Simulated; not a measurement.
MoHBrCl5F: molecular dynamics (part 1 of 3)

MoHBrCl5F, computed with RKS PBE/def2-SVP.

It belongs to a series of runs on one base structure; here: dynamics from the highest image of the converged band. Figures and captions count atoms from 1; the log counts them from 0 in places.

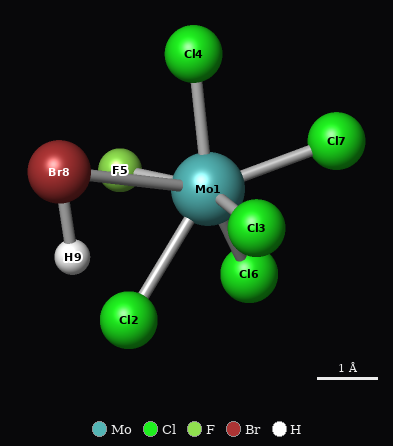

Figure 1. The starting structure (ball-and-stick view, seen at a tilt; atoms are numbered from 1 in the order of the input). Sticks mark near contacts. Bond lengths as drawn: Br–H 1.56 Å, Br–Mo 3.20 Å, Cl–Mo 2.27 to 2.60 Å and F–Mo 1.85 Å.

Input file
```yaml
crystal:
  periodic: [false, false, false]
  atoms:
    - { symbol: Mo, position_ang: [0.140587, 0.110458, -0.12696] }
    - { symbol: Cl, position_ang: [0.779661, -0.741823, 2.23998] }
    - { symbol: Cl, position_ang: [2.405248, 0.032988, -0.305776] }
    - { symbol: Cl, position_ang: [-0.172773, 2.15409, -1.199279] }
    - { symbol: F, position_ang: [-1.344408, 0.646074, 0.840035] }
    - { symbol: Cl, position_ang: [-0.770452, -2.025779, 0.034006] }
    - { symbol: Cl, position_ang: [0.078139, -0.556781, -2.373576] }
    - { symbol: Br, position_ang: [1.159542, 2.401817, 1.855546] }
    - { symbol: H, position_ang: [1.133554, 0.967853, 2.462424] }
basis:
  gaussian: { orbitals: def2-SVP }
hamiltonian:
  xc: pbe
md:
  timestep: 0.5
  n_steps: 86
  ensemble: nve
  temperature: 100.0
  initial_velocities: maxwell_boltzmann
  seed: 11114
```

Run on 4 threads of Arm Neoverse V2, 24 GiB of memory available, shared host.

Launched with:
```bash
dft run input.yaml --threads 4 --pin off --max-ram 5120MiB --backend cpu --events-out ev --progress --plain --runs-dir out
```

Output
```
Engine: dft, aarch64-unknown-linux-gnu
Functional definition: PBE
  parameter kappa = 0.804
  parameter beta = 0.06672455060314922
  exchange = pbe_x(kappa = kappa, mu = beta*pi^2/3)
  correlation = pbe_c(beta = beta)
1829 factors; their error is unknown
mean field evaluation 1: about -137180.9276 eV, gradient 4.9e1 eV
mean field evaluation 2: about -136898.8792 eV, gradient 3.4e2 eV
mean field evaluation 4: about -137180.7200 eV, gradient 4.9e1 eV
mean field evaluation 8: about -137185.9652 eV, gradient 1.7e-1 eV
mean field evaluation 16: about -137174.1626 eV, gradient 5.2e1 eV
mean field evaluation 32: about -137183.3972 eV, gradient 9.4e0 eV
mean field -137185.83142238 eV, -5041.4863168763 hartree, gradient 1.7e-5 eV, S^2 0.000000; 4 other end points of the search recorded, 0 dependent functions left out
the calculation of the forces begins
reference -137185.83149586 eV, -5041.4863195764 hartree; 72, 72 occupied and 100, 100 virtual orbitals, 1829 factors
md step     0: t =     0.00 fs  T =   100.0 K  F+E_penalty+E_count = -137185.83142238 eV  E_kin = 0.090482 eV  conserved = -137185.74094039 eV  (157 SCF iters)
these checks for a lower state are left out or cut short: starts, cluster_reference, orbital_swaps, neighbouring_geometries, increment
1829 factors; their error is unknown
mean field -137185.83120755 eV, -5041.4863089813 hartree, gradient 9.1e-6 eV, S^2 0.000000; 0 other end points of the search recorded, 0 dependent functions left out
the calculation of the forces begins
reference -137185.83128103 eV, -5041.4863116815 hartree; 72, 72 occupied and 100, 100 virtual orbitals, 1829 factors
md step     1: t =     0.50 fs  T =    99.8 K  F+E_penalty+E_count = -137185.83120755 eV  E_kin = 0.090268 eV  conserved = -137185.74093915 eV  (39 SCF iters)
[... from here on the SCF iterations and repeated set-up lines of each step are left out, up to the last step ...]
md step     2: t =     1.00 fs  T =    99.2 K  F+E_penalty+E_count = -137185.83069934 eV  E_kin = 0.089762 eV  conserved = -137185.74093757 eV  (40 SCF iters)
md step     3: t =     1.50 fs  T =    98.3 K  F+E_penalty+E_count = -137185.82992090 eV  E_kin = 0.088985 eV  conserved = -137185.74093579 eV  (40 SCF iters)
md step     4: t =     2.00 fs  T =    97.2 K  F+E_penalty+E_count = -137185.82889978 eV  E_kin = 0.087965 eV  conserved = -137185.74093460 eV  (40 SCF iters)
md step     5: t =     2.50 fs  T =    95.9 K  F+E_penalty+E_count = -137185.82766340 eV  E_kin = 0.086731 eV  conserved = -137185.74093270 eV  (40 SCF iters)
md step     6: t =     3.00 fs  T =    94.3 K  F+E_penalty+E_count = -137185.82624192 eV  E_kin = 0.085311 eV  conserved = -137185.74093084 eV  (40 SCF iters)
md step     7: t =     3.50 fs  T =    92.5 K  F+E_penalty+E_count = -137185.82466465 eV  E_kin = 0.083735 eV  conserved = -137185.74092952 eV  (40 SCF iters)
md step     8: t =     4.00 fs  T =    90.7 K  F+E_penalty+E_count = -137185.82295829 eV  E_kin = 0.082030 eV  conserved = -137185.74092788 eV  (40 SCF iters)
md step     9: t =     4.50 fs  T =    88.7 K  F+E_penalty+E_count = -137185.82114884 eV  E_kin = 0.080223 eV  conserved = -137185.74092624 eV  (40 SCF iters)
md step    10: t =     5.00 fs  T =    86.6 K  F+E_penalty+E_count = -137185.81926010 eV  E_kin = 0.078335 eV  conserved = -137185.74092493 eV  (39 SCF iters)
md step    11: t =     5.50 fs  T =    84.4 K  F+E_penalty+E_count = -137185.81731326 eV  E_kin = 0.076389 eV  conserved = -137185.74092392 eV  (39 SCF iters)
md step    12: t =     6.00 fs  T =    82.2 K  F+E_penalty+E_count = -137185.81532690 eV  E_kin = 0.074404 eV  conserved = -137185.74092291 eV  (39 SCF iters)
md step    13: t =     6.50 fs  T =    80.0 K  F+E_penalty+E_count = -137185.81331789 eV  E_kin = 0.072396 eV  conserved = -137185.74092204 eV  (39 SCF iters)
md step    14: t =     7.00 fs  T =    77.8 K  F+E_penalty+E_count = -137185.81130085 eV  E_kin = 0.070380 eV  conserved = -137185.74092123 eV  (40 SCF iters)
md step    15: t =     7.50 fs  T =    75.6 K  F+E_penalty+E_count = -137185.80928869 eV  E_kin = 0.068368 eV  conserved = -137185.74092052 eV  (30 SCF iters)
md step    16: t =     8.00 fs  T =    73.4 K  F+E_penalty+E_count = -137185.80729271 eV  E_kin = 0.066373 eV  conserved = -137185.74091990 eV  (29 SCF iters)
md step    17: t =     8.50 fs  T =    71.2 K  F+E_penalty+E_count = -137185.80532281 eV  E_kin = 0.064403 eV  conserved = -137185.74091937 eV  (29 SCF iters)
md step    18: t =     9.00 fs  T =    69.0 K  F+E_penalty+E_count = -137185.80338771 eV  E_kin = 0.062469 eV  conserved = -137185.74091887 eV  (29 SCF iters)
md step    19: t =     9.50 fs  T =    66.9 K  F+E_penalty+E_count = -137185.80149523 eV  E_kin = 0.060577 eV  conserved = -137185.74091841 eV  (29 SCF iters)
md step    20: t =    10.00 fs  T =    64.9 K  F+E_penalty+E_count = -137185.79965245 eV  E_kin = 0.058734 eV  conserved = -137185.74091799 eV  (29 SCF iters)
md step    21: t =    10.50 fs  T =    62.9 K  F+E_penalty+E_count = -137185.79786581 eV  E_kin = 0.056948 eV  conserved = -137185.74091750 eV  (29 SCF iters)
md step    22: t =    11.00 fs  T =    61.0 K  F+E_penalty+E_count = -137185.79614171 eV  E_kin = 0.055225 eV  conserved = -137185.74091711 eV  (29 SCF iters)
md step    23: t =    11.50 fs  T =    59.2 K  F+E_penalty+E_count = -137185.79448611 eV  E_kin = 0.053569 eV  conserved = -137185.74091676 eV  (29 SCF iters)
md step    24: t =    12.00 fs  T =    57.5 K  F+E_penalty+E_count = -137185.79290508 eV  E_kin = 0.051989 eV  conserved = -137185.74091636 eV  (28 SCF iters)
md step    25: t =    12.50 fs  T =    55.8 K  F+E_penalty+E_count = -137185.79140497 eV  E_kin = 0.050489 eV  conserved = -137185.74091595 eV  (28 SCF iters)
md step    26: t =    13.00 fs  T =    54.2 K  F+E_penalty+E_count = -137185.78999250 eV  E_kin = 0.049077 eV  conserved = -137185.74091551 eV  (28 SCF iters)
md step    27: t =    13.50 fs  T =    52.8 K  F+E_penalty+E_count = -137185.78867453 eV  E_kin = 0.047760 eV  conserved = -137185.74091467 eV  (29 SCF iters)
md step    28: t =    14.00 fs  T =    51.4 K  F+E_penalty+E_count = -137185.78745959 eV  E_kin = 0.046545 eV  conserved = -137185.74091416 eV  (29 SCF iters)
md step    29: t =    14.50 fs  T =    50.2 K  F+E_penalty+E_count = -137185.78635588 eV  E_kin = 0.045442 eV  conserved = -137185.74091380 eV  (29 SCF iters)
md step    30: t =    15.00 fs  T =    49.1 K  F+E_penalty+E_count = -137185.78537186 eV  E_kin = 0.044459 eV  conserved = -137185.74091323 eV  (29 SCF iters)
md step    31: t =    15.50 fs  T =    48.2 K  F+E_penalty+E_count = -137185.78451683 eV  E_kin = 0.043604 eV  conserved = -137185.74091268 eV  (29 SCF iters)
md step    32: t =    16.00 fs  T =    47.4 K  F+E_penalty+E_count = -137185.78379984 eV  E_kin = 0.042888 eV  conserved = -137185.74091229 eV  (29 SCF iters)
md step    33: t =    16.50 fs  T =    46.8 K  F+E_penalty+E_count = -137185.78322900 eV  E_kin = 0.042317 eV  conserved = -137185.74091183 eV  (29 SCF iters)
md step    34: t =    17.00 fs  T =    46.3 K  F+E_penalty+E_count = -137185.78281163 eV  E_kin = 0.041900 eV  conserved = -137185.74091151 eV  (29 SCF iters)
md step    35: t =    17.50 fs  T =    46.0 K  F+E_penalty+E_count = -137185.78255297 eV  E_kin = 0.041642 eV  conserved = -137185.74091135 eV  (29 SCF iters)
md step    36: t =    18.00 fs  T =    45.9 K  F+E_penalty+E_count = -137185.78245573 eV  E_kin = 0.041544 eV  conserved = -137185.74091149 eV  (29 SCF iters)
md step    37: t =    18.50 fs  T =    46.0 K  F+E_penalty+E_count = -137185.78251896 eV  E_kin = 0.041607 eV  conserved = -137185.74091179 eV  (29 SCF iters)
md step    38: t =    19.00 fs  T =    46.2 K  F+E_penalty+E_count = -137185.78273792 eV  E_kin = 0.041826 eV  conserved = -137185.74091238 eV  (29 SCF iters)
md step    39: t =    19.50 fs  T =    46.6 K  F+E_penalty+E_count = -137185.78310324 eV  E_kin = 0.042190 eV  conserved = -137185.74091328 eV  (29 SCF iters)
md step    40: t =    20.00 fs  T =    47.2 K  F+E_penalty+E_count = -137185.78360069 eV  E_kin = 0.042686 eV  conserved = -137185.74091449 eV  (29 SCF iters)
md step    41: t =    20.50 fs  T =    47.8 K  F+E_penalty+E_count = -137185.78421110 eV  E_kin = 0.043295 eV  conserved = -137185.74091598 eV  (29 SCF iters)
md step    42: t =    21.00 fs  T =    48.6 K  F+E_penalty+E_count = -137185.78491077 eV  E_kin = 0.043993 eV  conserved = -137185.74091774 eV  (29 SCF iters)
md step    43: t =    21.50 fs  T =    49.5 K  F+E_penalty+E_count = -137185.78567190 eV  E_kin = 0.044752 eV  conserved = -137185.74091969 eV  (29 SCF iters)
md step    44: t =    22.00 fs  T =    50.3 K  F+E_penalty+E_count = -137185.78646377 eV  E_kin = 0.045542 eV  conserved = -137185.74092201 eV  (29 SCF iters)
md step    45: t =    22.50 fs  T =    51.2 K  F+E_penalty+E_count = -137185.78725298 eV  E_kin = 0.046329 eV  conserved = -137185.74092418 eV  (29 SCF iters)
md step    46: t =    23.00 fs  T =    52.0 K  F+E_penalty+E_count = -137185.78800598 eV  E_kin = 0.047080 eV  conserved = -137185.74092630 eV  (29 SCF iters)
md step    47: t =    23.50 fs  T =    52.8 K  F+E_penalty+E_count = -137185.78868967 eV  E_kin = 0.047761 eV  conserved = -137185.74092829 eV  (39 SCF iters)
md step    48: t =    24.00 fs  T =    53.4 K  F+E_penalty+E_count = -137185.78927294 eV  E_kin = 0.048343 eV  conserved = -137185.74093006 eV  (39 SCF iters)
md step    49: t =    24.50 fs  T =    53.9 K  F+E_penalty+E_count = -137185.78972726 eV  E_kin = 0.048796 eV  conserved = -137185.74093084 eV  (39 SCF iters)
md step    50: t =    25.00 fs  T =    54.3 K  F+E_penalty+E_count = -137185.79003072 eV  E_kin = 0.049099 eV  conserved = -137185.74093202 eV  (39 SCF iters)
md step    51: t =    25.50 fs  T =    54.4 K  F+E_penalty+E_count = -137185.79016457 eV  E_kin = 0.049232 eV  conserved = -137185.74093282 eV  (39 SCF iters)
md step    52: t =    26.00 fs  T =    54.4 K  F+E_penalty+E_count = -137185.79011679 eV  E_kin = 0.049184 eV  conserved = -137185.74093320 eV  (39 SCF iters)
md step    53: t =    26.50 fs  T =    54.1 K  F+E_penalty+E_count = -137185.78988220 eV  E_kin = 0.048949 eV  conserved = -137185.74093356 eV  (39 SCF iters)
md step    54: t =    27.00 fs  T =    53.6 K  F+E_penalty+E_count = -137185.78946094 eV  E_kin = 0.048528 eV  conserved = -137185.74093316 eV  (39 SCF iters)
md step    55: t =    27.50 fs  T =    53.0 K  F+E_penalty+E_count = -137185.78886063 eV  E_kin = 0.047928 eV  conserved = -137185.74093239 eV  (39 SCF iters)
md step    56: t =    28.00 fs  T =    52.1 K  F+E_penalty+E_count = -137185.78809407 eV  E_kin = 0.047163 eV  conserved = -137185.74093091 eV  (39 SCF iters)
md step    57: t =    28.50 fs  T =    51.1 K  F+E_penalty+E_count = -137185.78718055 eV  E_kin = 0.046251 eV  conserved = -137185.74092956 eV  (39 SCF iters)
md step    58: t =    29.00 fs  T =    50.0 K  F+E_penalty+E_count = -137185.78614264 eV  E_kin = 0.045215 eV  conserved = -137185.74092794 eV  (39 SCF iters)
md step    59: t =    29.50 fs  T =    48.7 K  F+E_penalty+E_count = -137185.78500699 eV  E_kin = 0.044081 eV  conserved = -137185.74092616 eV  (39 SCF iters)
md step    60: t =    30.00 fs  T =    47.4 K  F+E_penalty+E_count = -137185.78380275 eV  E_kin = 0.042878 eV  conserved = -137185.74092428 eV  (39 SCF iters)
md step    61: t =    30.50 fs  T =    46.0 K  F+E_penalty+E_count = -137185.78256060 eV  E_kin = 0.041638 eV  conserved = -137185.74092238 eV  (29 SCF iters)
md step    62: t =    31.00 fs  T =    44.6 K  F+E_penalty+E_count = -137185.78131158 eV  E_kin = 0.040391 eV  conserved = -137185.74092051 eV  (29 SCF iters)
md step    63: t =    31.50 fs  T =    43.3 K  F+E_penalty+E_count = -137185.78008605 eV  E_kin = 0.039167 eV  conserved = -137185.74091874 eV  (29 SCF iters)
md step    64: t =    32.00 fs  T =    42.0 K  F+E_penalty+E_count = -137185.77891268 eV  E_kin = 0.037996 eV  conserved = -137185.74091713 eV  (29 SCF iters)
md step    65: t =    32.50 fs  T =    40.8 K  F+E_penalty+E_count = -137185.77781750 eV  E_kin = 0.036902 eV  conserved = -137185.74091573 eV  (29 SCF iters)
md step    66: t =    33.00 fs  T =    39.7 K  F+E_penalty+E_count = -137185.77682312 eV  E_kin = 0.035909 eV  conserved = -137185.74091458 eV  (29 SCF iters)
md step    67: t =    33.50 fs  T =    38.7 K  F+E_penalty+E_count = -137185.77594812 eV  E_kin = 0.035034 eV  conserved = -137185.74091371 eV  (29 SCF iters)
md step    68: t =    34.00 fs  T =    37.9 K  F+E_penalty+E_count = -137185.77520650 eV  E_kin = 0.034293 eV  conserved = -137185.74091310 eV  (29 SCF iters)
md step    69: t =    34.50 fs  T =    37.2 K  F+E_penalty+E_count = -137185.77460760 eV  E_kin = 0.033695 eV  conserved = -137185.74091282 eV  (29 SCF iters)
md step    70: t =    35.00 fs  T =    36.7 K  F+E_penalty+E_count = -137185.77415587 eV  E_kin = 0.033243 eV  conserved = -137185.74091283 eV  (29 SCF iters)
md step    71: t =    35.50 fs  T =    36.4 K  F+E_penalty+E_count = -137185.77385116 eV  E_kin = 0.032938 eV  conserved = -137185.74091310 eV  (29 SCF iters)
md step    72: t =    36.00 fs  T =    36.2 K  F+E_penalty+E_count = -137185.77368915 eV  E_kin = 0.032776 eV  conserved = -137185.74091360 eV  (29 SCF iters)
md step    73: t =    36.50 fs  T =    36.2 K  F+E_penalty+E_count = -137185.77366199 eV  E_kin = 0.032748 eV  conserved = -137185.74091426 eV  (29 SCF iters)
md step    74: t =    37.00 fs  T =    36.3 K  F+E_penalty+E_count = -137185.77375907 eV  E_kin = 0.032844 eV  conserved = -137185.74091504 eV  (29 SCF iters)
md step    75: t =    37.50 fs  T =    36.5 K  F+E_penalty+E_count = -137185.77396801 eV  E_kin = 0.033052 eV  conserved = -137185.74091583 eV  (29 SCF iters)
md step    76: t =    38.00 fs  T =    36.9 K  F+E_penalty+E_count = -137185.77427583 eV  E_kin = 0.033359 eV  conserved = -137185.74091663 eV  (29 SCF iters)
md step    77: t =    38.50 fs  T =    37.3 K  F+E_penalty+E_count = -137185.77466951 eV  E_kin = 0.033753 eV  conserved = -137185.74091697 eV  (29 SCF iters)
md step    78: t =    39.00 fs  T =    37.8 K  F+E_penalty+E_count = -137185.77513855 eV  E_kin = 0.034221 eV  conserved = -137185.74091753 eV  (29 SCF iters)
md step    79: t =    39.50 fs  T =    38.4 K  F+E_penalty+E_count = -137185.77567370 eV  E_kin = 0.034756 eV  conserved = -137185.74091791 eV  (29 SCF iters)
md step    80: t =    40.00 fs  T =    39.1 K  F+E_penalty+E_count = -137185.77626904 eV  E_kin = 0.035351 eV  conserved = -137185.74091807 eV  (29 SCF iters)
md step    81: t =    40.50 fs  T =    39.8 K  F+E_penalty+E_count = -137185.77692192 eV  E_kin = 0.036004 eV  conserved = -137185.74091803 eV  (29 SCF iters)
md step    82: t =    41.00 fs  T =    40.6 K  F+E_penalty+E_count = -137185.77763299 eV  E_kin = 0.036715 eV  conserved = -137185.74091780 eV  (29 SCF iters)
md step    83: t =    41.50 fs  T =    41.4 K  F+E_penalty+E_count = -137185.77840572 eV  E_kin = 0.037488 eV  conserved = -137185.74091744 eV  (28 SCF iters)
md step    84: t =    42.00 fs  T =    42.4 K  F+E_penalty+E_count = -137185.77924565 eV  E_kin = 0.038329 eV  conserved = -137185.74091702 eV  (28 SCF iters)
md step    85: t =    42.50 fs  T =    43.4 K  F+E_penalty+E_count = -137185.78015924 eV  E_kin = 0.039243 eV  conserved = -137185.74091662 eV  (28 SCF iters)
these checks for a lower state are left out or cut short: starts, cluster_reference, orbital_swaps, neighbouring_geometries, increment
1829 factors; their error is unknown
mean field -137185.78115233 eV, -5041.4844694860 hartree, gradient 2.4e-5 eV, S^2 0.000000; 0 other end points of the search recorded, 0 dependent functions left out
the calculation of the forces begins
reference -137185.78122533 eV, -5041.4844721685 hartree; 72, 72 occupied and 100, 100 virtual orbitals, 1829 factors
1829 factors; their error is unknown
mean field evaluation 608: about -137181.8022 eV, gradient 8.1e0 eV
mean field -137185.78115233 eV, -5041.4844694860 hartree, gradient 2.4e-5 eV, S^2 0.000000; 5 other end points of the search recorded, 0 dependent functions left out
the calculation of the forces begins
reference -137185.78122533 eV, -5041.4844721685 hartree; 72, 72 occupied and 100, 100 virtual orbitals, 1829 factors
md step    86: t =    43.00 fs  T =    44.5 K  F+E_penalty+E_count = -137185.78115233 eV  E_kin = 0.040236 eV  conserved = -137185.74091610 eV  (131 SCF iters)
```

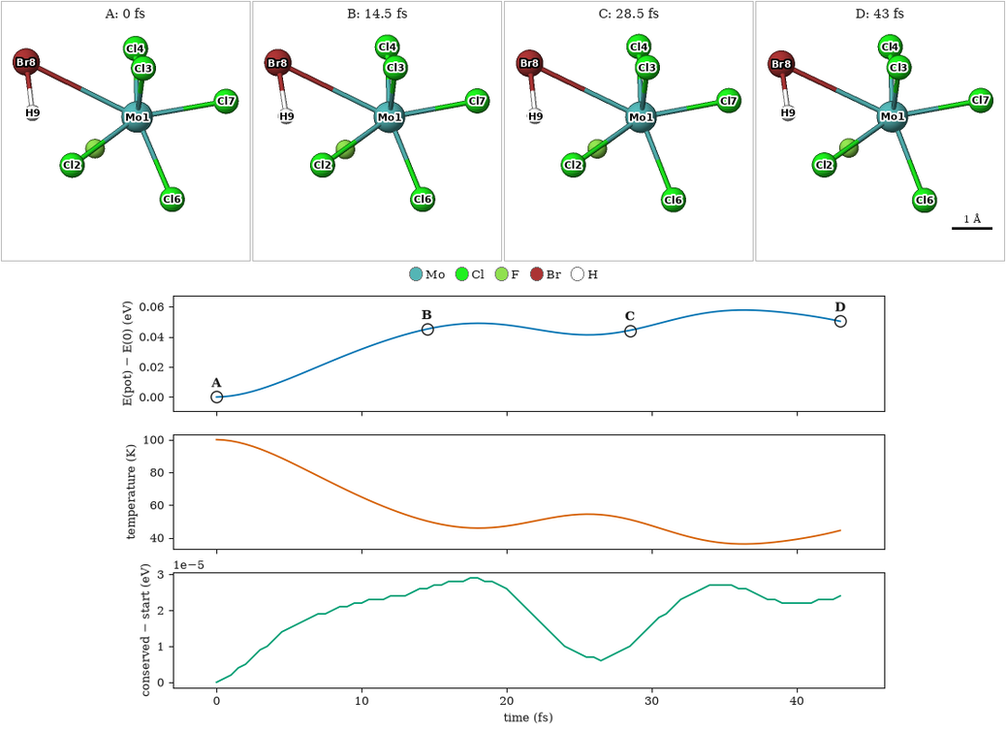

Figure 2. Frames of the molecular dynamics (ball-and-stick, seen at a tilt) above the curves, on which the letters mark them. The trajectory kept here has 87 frames over 43 fs. The temperature starts at 100 K, ranges from 36 to 100 K and averages 45 K over the second half. The potential energy ends 0.050 eV above its first value. The conserved quantity stays within 2.9e-05 eV. After an unweighted best fit of the last frame on the first, the root-mean-square displacement is 0.05 Å.

Timing: the PBE/def2-SVP dynamics run behind this (9 atoms in its input) took 5.3 min of wall time on 4 threads of Arm Neoverse V2. The machine was shared, and the program was a development build.
